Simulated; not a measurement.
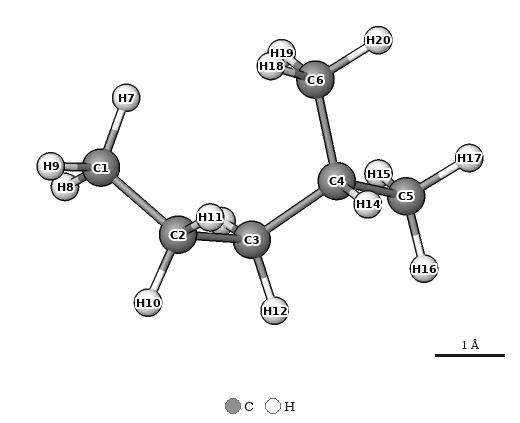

**Figure 1.** The structure (ball-and-stick view, seen at an oblique angle; atoms are numbered from 1 in the order of the input).

## Run report: C₆H₁₄, single-point calculation

The run: single-point calculation of C₆H₁₄, multiplicity 3. Method and program: B3LYP/6-31G*, UKS.

The geometry is that of the parent species in another charge or spin state. The geometry comes from this level: PBE0-D4/def2-TZVP.

## Log
```
Functional definition: B3LYP
  name "B3LYP"
  parameter a0 = 0.2
  parameter ax = 0.72
  parameter ac = 0.81
  exchange = (1 - a0 - ax)*slater_x + ax*b88_x + a0*exact_x
  correlation = (1 - ac)*vwn_rpa_c + ac*lyp_c
2985 factors; integrals over basis functions are off by at most 1.0e-8 eV
mean field evaluation 1: about -6430.9962 eV, gradient 4.5e1 eV
mean field evaluation 2: about -6425.6416 eV, gradient 5.5e1 eV
mean field evaluation 4: about -6440.8854 eV, gradient 7.0e0 eV
mean field evaluation 8: about -6441.6848 eV, gradient 1.1e0 eV
mean field evaluation 16: about -6441.7365 eV, gradient 1.7e-1 eV
mean field evaluation 32: about -6441.7599 eV, gradient 2.7e-8 eV
mean field evaluation 64: about -6441.6642 eV, gradient 1.0e0 eV
mean field -6441.75993878 eV, -236.7303113684 hartree, gradient 2.9e-8 eV, S^2 2.002767; 9 other end points of the search recorded, 0 dependent functions left out
reference -6441.75998642 eV, -236.7303131193 hartree; 26, 24 occupied and 86, 88 virtual orbitals, 2985 factors
Total energy: -6441.75998642 eV, -236.7303131193 hartree
```

This output came from the following input.

## The input
```yaml
crystal:
  periodic: [false, false, false]
  atoms:
    - symbol: C
      position_ang: [-1.696800, -1.456100, -0.954730]
    - symbol: C
      position_ang: [-0.689570, -1.552730, 0.181460]
    - symbol: C
      position_ang: [0.588700, -0.737660, -0.033840]
    - symbol: C
      position_ang: [0.610940, 0.644610, 0.617280]
    - symbol: C
      position_ang: [1.958380, 1.313080, 0.386900]
    - symbol: C
      position_ang: [-0.519230, 1.548750, 0.147190]
    - symbol: H
      position_ang: [-2.015510, -0.427570, -1.134520]
    - symbol: H
      position_ang: [-1.262970, -1.830190, -1.886390]
    - symbol: H
      position_ang: [-2.590600, -2.049150, -0.745200]
    - symbol: H
      position_ang: [-0.425290, -2.606150, 0.315750]
    - symbol: H
      position_ang: [-1.160220, -1.245450, 1.122930]
    - symbol: H
      position_ang: [1.445260, -1.296880, 0.357230]
    - symbol: H
      position_ang: [0.772870, -0.626050, -1.110770]
    - symbol: H
      position_ang: [0.489040, 0.494250, 1.698970]
    - symbol: H
      position_ang: [2.123510, 1.491130, -0.680710]
    - symbol: H
      position_ang: [2.780530, 0.690820, 0.750200]
    - symbol: H
      position_ang: [2.016280, 2.278690, 0.895900]
    - symbol: H
      position_ang: [-1.500980, 1.136140, 0.388040]
    - symbol: H
      position_ang: [-0.473450, 1.698730, -0.936440]
    - symbol: H
      position_ang: [-0.450880, 2.531730, 0.620750]
basis:
  gaussian:
    orbitals: 6-31G_st_-spherical.json
total_charge: 0
magnetization:
  spin_polarized: true
  initial_magnetization: 2
hamiltonian:
  xc: {name: B3LYP}
accuracy: high
output:
  orbitals: {seedname: orbitals}
```

Launched with:
```bash
dft run job.yaml --threads 1 --pin off --max-ram 3480MiB --events-out events.jsonl --progress --plain --runs-dir runs
```

## Key numbers

- outcome: converged
- total energy: −236.730313 hartree
- basis functions: 112
- ⟨S²⟩: 2.003
- SCF solution under orbital rotations: stable
- HOMO (either spin): 0.79 eV
- LUMO (either spin): −7.38 eV
- hardware: 1 thread of Arm Neoverse V2, 24 GiB of memory available, shared host
- wall time: 96 s
- peak memory: 0.75 GiB
